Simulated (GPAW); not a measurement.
# Collinear magnetic orders of free-standing triangular Ni monolayer, spacing 2.976 A with GPAW, part 2 of 2

Does free-standing triangular Ni monolayer, spacing 2.976 A prefer parallel or opposed moments, or none?

GPAW 26.7.0; RPBE; plane waves with GPAW's PAW setups, scalar-relativistic.

So far. Step 2 (Run 1 (ferro +)): After 17 cycles the largest moment stands at 1.11 μB.

### 3. Run 2 (antiferro q=(0,1/2,0) +-)

An opposed order shows whether the pairs that it reverses prefer unlike signs.

This order needs a doubled cell of 2 atoms. Its mesh is chosen so that both cells sample the same points.

The input, order2.py:

```python
import json
import numpy as np
from ase import Atoms
from ase.parallel import paropen, parprint
from gpaw import GPAW

atoms = Atoms(['Ni', 'Ni'],
    cell=[[2.976, 0.0, 0.0],
         [-2.976, 5.154584, 0.0],
         [0.0, 0.0, 14.0]],
    scaled_positions=[[0.0, 0.0, 0.5],
         [0.0, 0.5, 0.5]],
    pbc=True,
    magmoms=[1.0, -1.0])
atoms.calc = GPAW(mode={'name': 'pw', 'ecut': 440.0},
    xc='RPBE',
    kpts={'size': (10, 5, 1), 'gamma': True},
    occupations={'name': 'fermi-dirac', 'width': 0.05},
    convergence={'density': 1e-05, 'energy': 1e-05},
    maxiter=200,
    symmetry={'tolerance': 1e-4},
    txt='order2.txt')
e = atoms.get_potential_energy(force_consistent=True)
res = {'free_energy': e, 'energy_sigma0': atoms.get_potential_energy(), 'fermi_energy': atoms.calc.get_fermi_level()}
res['moments'] = atoms.get_magnetic_moments().tolist()
res['total'] = atoms.get_magnetic_moment()
parprint('site moments (muB):', np.round(res['moments'], 3))
parprint(f"total moment: {res['total']:.3f} muB")
parprint(f'free energy: {e:.6f} eV')
atoms.calc.write('order2.gpw')
with paropen('results.json', 'w') as f:
    json.dump(res, f)
```

On the command line:

```console
> OMP_NUM_THREADS=1 python3 order2.py > order2.log
```

Numbers of over 12 decimals in the logs are rounded to 6 here.

The log of the run:

```text
site moments (muB): [ 0.942 -0.942]
total moment: 0.000 muB
free energy: -9.291726 eV

--- order2.txt ---
Input parameters:
  mode=PW(ecut=440.0),
  convergence={'density': 1e-05, 'energy': 1e-05},
  kpts=MonkhorstPack(size=(10, 5, 1), gamma=True),
  maxiter=200,
  occupations=Occupations(name='fermi-dirac', width=0.05),
  symmetry=Symmetry(tolerance=0.0001),
  xc=XC(name='RPBE')

Diagonalizing LCAO Hamiltonian
Converting LCAO to pw mode

         Ni
          Ni

Atoms  # Å, Bohr magnetons
|   | symbol |         x |        y |        z |    initial magnetic moments |
|---|--------|-----------|----------|----------|-----------------------------|
| 0 |     Ni |  0.000000 | 0.000000 | 7.000000 | ( 0.0000,  0.0000,  1.0000) |
| 1 |     Ni | -1.488000 | 2.577292 | 7.000000 | ( 0.0000,  0.0000, -1.0000) |

Unit cell  # Å
| periodic |         x |        y |         z |   lengths |     angles |
|----------|-----------|----------|-----------|-----------|------------|
|      yes |  2.976000 | 0.000000 |  0.000000 |  2.976000 |  90.000000 |
|      yes | -2.976000 | 5.154584 |  0.000000 |  5.952001 |  90.000000 |
|      yes |  0.000000 | 0.000000 | 14.000000 | 14.000000 | 119.999996 |

Number of symmetries: 4

BZ-sampling:
  Number of BZ points: 50
  Number of IBZ points: 26

  Monkhorst-Pack size: [10, 5, 1]
  Monkhorst-Pack shift: [0.05, 0.0, 0.0]

Plane wave coefficients: 4530
Cutoff: 440.000000 eV

Spin-components: 2 (collinear spins)
Bands:           24
Projectors:      12
Spin-degeneracy: 1
Datatype:        complex128

Parallelization:
  kpt:    1
  domain: 1
  band:   1

Density:
  Valence electrons: 32.0
  Components: 2
  Grid points: [15 30 70]
  Charge: 0.0  # |e|

Potential:
  Grid points: [15 30 70]

[... setups left out ...]
Reference energy: -82747.028506  # eV

eigensolver:
  PPCG
  Converge bands: occupied
  niter=2

density mixing:
  MSR1-Mixer
  Pratt-step length: 0.05
  Maximum mixing coefficient: 0.75
  Old densities: 10
  SVD Regularization: 0.005
  Good broyden scale: 1.0
  Trust region scale: 1.0
  Backstep threshold: 4.0
  History deletion threshold: 6.0
  Fourier metric: weight=20.0, sigma=0.015

occupation numbers:
  Fermi-Dirac:
    width: 0.0500  # eV

poisson solver:
  ecut: 3520.000000  # eV

xc functional:
  name: RPBE with 2 nearest neighbor stencil

convergence criteria:
- Maximum integral of absolute [dens]ity change: 1e-05 electrons / valence electron
- Maximum [total energy] change in last 3 cyles: 1e-05 eV / valence electron
- Maximum integral of absolute [eigenst]ate change: 4e-08 eV^2 / valence electron
maximum number of iterations: 200

SCF iterations
|iter     |      energy | eigst |  dens |  magmom |
|---------|-------------|-------|-------|---------|
|iter:   1|       0s |  -11.540269 | +0.09 |       |  +0.0000|
|iter:   2|       5s |  -10.152795 | -1.01 | -0.82 |  -0.0000|
|iter:   3|      10s |   -9.104478 | -1.02 | -0.99 |  +0.0000|
|iter:   4|      15s |   -9.103345 | -2.30 | -1.74 |  -0.0000|
|iter:   5|      19s |   -9.125785 | -2.53 | -1.75 |  +0.0000|
|iter:   6|      24s |   -9.165599 | -2.66 | -1.95 |  -0.0000|
|iter:   7|      29s |   -9.227785 | -2.36 | -2.04 |  +0.0004|
|iter:   8|      33s |   -9.335965 | -2.44 | -2.12 |  -0.0153|
|iter:   9|      38s |   -9.253655 | -2.86 | -1.26 |  +0.0000|
|iter:  10|      43s |   -9.250840 | -2.77 | -2.05 |  +0.0049|
|iter:  11|      47s |   -9.250305 | -3.17 | -1.60 |  -0.0021|
|iter:  12|      52s |   -9.253135 | -3.75 | -1.99 |  -0.0003|
|iter:  13|      57s |   -9.257026 | -3.53 | -2.43 |  -0.0004|
|iter:  14|      62s |   -9.258153 | -4.11 | -2.90 |  -0.0004|
|iter:  15|      66s |   -9.258289 | -3.77 | -2.89 |  -0.0003|
|iter:  16|      71s |   -9.258083c| -4.17 | -2.91 |  -0.0002|
|iter:  17|      76s |   -9.258214c| -4.98 | -3.14 |  -0.0001|
|iter:  18|      80s |   -9.258173c| -5.73 | -3.58 |  -0.0001|
|iter:  19|      85s |   -9.258171c| -6.39 | -3.93 |  -0.0000|
|iter:  20|      90s |   -9.258116c| -5.86 | -4.20 |  +0.0000|
|iter:  21|      94s |   -9.258076c| -5.97 | -4.01 |  +0.0001|
|iter:  22|      99s |   -9.258055c| -6.51 | -4.11 |  +0.0001|
|iter:  23|     104s |   -9.258057c| -7.16 | -4.22 |  +0.0000|
|iter:  24|     108s |   -9.258057c| -7.87c| -4.66 |  +0.0000|
|iter:  25|     111s |   -9.258060c| -7.70c| -5.47c|  +0.0000|

Converged in 25 steps
Energy contributions relative to reference atoms: (reference = -82747.028506)

Energy contributions:
  Kinetic:          11.099534
  Coulomb:          -7.860105
  Zero:              0.258797
  External:          0.000000
  Xc:              -12.722619
  Entropy:          -0.067332
  Spinorbit:         0.000000
  ----------------------------
  Free energy:      -9.291726
  Extrapolated:     -9.258060

dipole moment: (-5.918397, -10.250964, 0.000007)  # |e|*Ang

Total magnetic moment: (0.000000, 0.000000, 0.000014)

Local magnetic moments
|        x |        y |         z |
|----------|----------|-----------|
| 0.000000 | 0.000000 |  0.942388 |  # Ni   0
| 0.000000 | 0.000000 | -0.942362 |  # Ni   1

Fermi level: -2.987
Eigenvalues  # (at kpt = [0.000, 0.000, 0.000])
| band index |      eig [eV] | occ [0-1] |      eig [eV] | occ [0-1] |
|------------|---------------|-----------|---------------|-----------|
|          0 |       -66.760 |     1.000 |       -66.760 |     1.000 |
|        ... |               |           |               |           |
|          8 |        -4.817 |     1.000 |        -4.817 |     1.000 |
|          9 |        -4.430 |     1.000 |        -4.430 |     1.000 |
|         10 |        -4.165 |     1.000 |        -4.165 |     1.000 |
|         11 |        -3.955 |     1.000 |        -3.955 |     1.000 |
|         12 |        -3.796 |     1.000 |        -3.796 |     1.000 |
|         13 |        -3.508 |     1.000 |        -3.508 |     1.000 |
|         14 |        -3.426 |     1.000 |        -3.426 |     1.000 |
|         15 |        -3.027 |     0.692 |        -3.027 |     0.692 |
|         16 |        -2.957 |     0.357 |        -2.957 |     0.356 |
|         17 |        -1.647 |     0.000 |        -1.647 |     0.000 |
|         18 |        -1.151 |     0.000 |        -1.151 |     0.000 |
|         19 |         0.404 |     0.000 |         0.404 |     0.000 |
|         20 |         0.975 |     0.000 |         0.975 |     0.000 |
|         21 |         2.105 |     0.000 |         2.105 |     0.000 |
|         22 |         2.599 |     0.000 |         2.599 |     0.000 |
|         23 |         3.609 |     0.000 |         3.609 |     0.000 |

No gap
No difference between direct/indirect transitions
```

Elapsed: 2 min, on 1 MPI rank of AMD EPYC 9R14 (Zen 4), shared host; peak memory 0.32 GiB.

Spin moment in the augmentation sphere by atom:

```
atom  spin moment in the augmentation sphere (μB)
 Ni1                                        0.942
 Ni2                                       -0.942
```

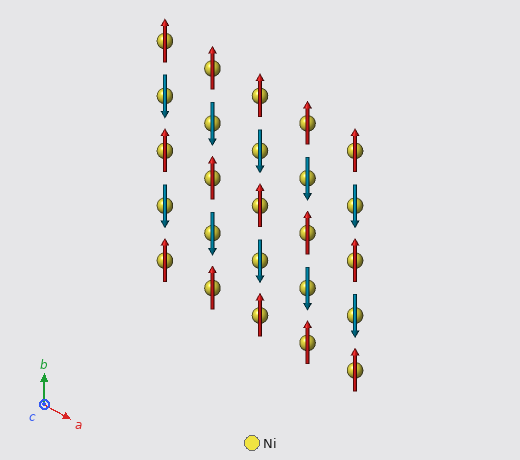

Spin moment in the augmentation sphere as arrows, the longest 0.942 μB. Up and down stand for the sign. Arrows give size and sign along the axis of quantisation, drawn up and down the page. The two directions have two colours. 4×2×1 cells are drawn. Some periodic images of atoms are drawn too.

Read from the output:

- magnetization: 0 μB
- final state: antiferromagnetic

It lies 25.3 meV a seeded atom over the first start, and its largest moment is 0.942 μB against 1.11 μB.

### 4. Start 3: no spin polarisation

A run without seeds gives the energy of the state without moments.

The input, nospin.py:

```python
import json
import numpy as np
from ase import Atoms
from ase.parallel import paropen, parprint
from gpaw import GPAW

atoms = Atoms(['Ni'],
    cell=[[2.976, 0.0, 0.0],
         [-1.488, 2.577292, 0.0],
         [0.0, 0.0, 14.0]],
    scaled_positions=[[0.0, 0.0, 0.5]],
    pbc=True)
atoms.calc = GPAW(mode={'name': 'pw', 'ecut': 440.0},
    xc='RPBE',
    kpts={'size': (10, 10, 1), 'gamma': True},
    occupations={'name': 'fermi-dirac', 'width': 0.05},
    convergence={'density': 1e-05, 'energy': 1e-05},
    maxiter=200,
    symmetry={'tolerance': 1e-4},
    txt='nospin.txt')
e = atoms.get_potential_energy(force_consistent=True)
res = {'free_energy': e, 'energy_sigma0': atoms.get_potential_energy(), 'fermi_energy': atoms.calc.get_fermi_level()}
parprint(f'free energy: {e:.6f} eV')
atoms.calc.write('nospin.gpw')
with paropen('results.json', 'w') as f:
    json.dump(res, f)
```

On the command line:

```console
> OMP_NUM_THREADS=1 python3 nospin.py > nospin.log
```

The log of the run:

```text
free energy: -4.499460 eV

--- nospin.txt ---
Input parameters:
  mode=PW(ecut=440.0),
  convergence={'density': 1e-05, 'energy': 1e-05},
  kpts=MonkhorstPack(size=(10, 10, 1), gamma=True),
  maxiter=200,
  occupations=Occupations(name='fermi-dirac', width=0.05),
  symmetry=Symmetry(tolerance=0.0001),
  xc=XC(name='RPBE')

Diagonalizing LCAO Hamiltonian
Converting LCAO to pw mode

       Ni

Atoms  # Å, Bohr magnetons
[...]
|------------|---------------|-----------|
|          0 |       -66.182 |     2.000 |
|          1 |       -66.182 |     2.000 |
|          2 |       -65.865 |     2.000 |
|          3 |        -7.143 |     2.000 |
|          4 |        -4.276 |     2.000 |
[...]
|          8 |        -3.608 |     0.657 |
|          9 |        -1.692 |     0.000 |
|         10 |         1.008 |     0.000 |
|         11 |         2.135 |     0.000 |

No gap
No difference between direct/indirect transitions


[key lines of the parts left out:]
Free energy:      -4.499460
Converged in 14 steps
dipole moment: (-2.950891, -5.111094, 0.000001)  # |e|*Ang
Fermi level: -3.644
```

Wall time 7.1 s (1 MPI rank); peak memory 0.15 GiB.

Read from the output:

* final state: non-magnetic (no spin polarisation)

It lies 172 meV a seeded atom over the first start.

### 5. The states side by side

These are free energies at a smearing of 0.05 eV, so its entropy term is in the differences. They are divided by the number of seeded atoms, so that cells of unlike size compare. Wavevectors q in the names are fractions of the reciprocal vectors of the first run's cell.

Orders:

```
                   start        final state  typed order kept  energy over the lowest (meV a seeded atom)  largest site moment (μB)  net moment (μB a primitive cell)  mesh matched  CPU time (s)
                 ferro +      ferromagnetic               yes                                           0                     1.109                             1.083           yes         13.21
antiferro q=(0,1/2,0) +-  antiferromagnetic               yes                                       25.31                    0.9424                                 0           yes         119.1
    no spin polarisation       non-magnetic                 -                                       171.7                         0                                 0           yes          7.03
```

### 6. Outcome

```yaml
lowest_state_found: ferromagnetic (typed ferro +)
largest_site_moment: 1.11 μB
next_state: antiferromagnetic, 25.3 meV a seeded atom higher
energy_gained_by_spin_polarisation: 172 meV a seeded atom
```

**Reading.** The lowest state found is ferromagnetic, reached from the start ferro +, with moments up to 1.11 μB. The next state costs 25 meV a seeded atom. Only 3 starts are shown; other collinear patterns, canted and longer-period orders are not.

[Logs and program files are shortened in this print: banners, set-up blocks, solver, clock and traceback lines can be left out without a mark of their own.]

[Logs are printed without paths, hosts, clocks, repeated set-up lines and the standing remarks that a program may print on its own settings, such as how far it seeks lower states.]

[Hosts, paths, dates, database ids (printed as entryN), source tags and the programs' standing remarks are cut or masked in the printed files.]

[Where a cell is said to come from a database of computed structures, the database is the Materials Project.]
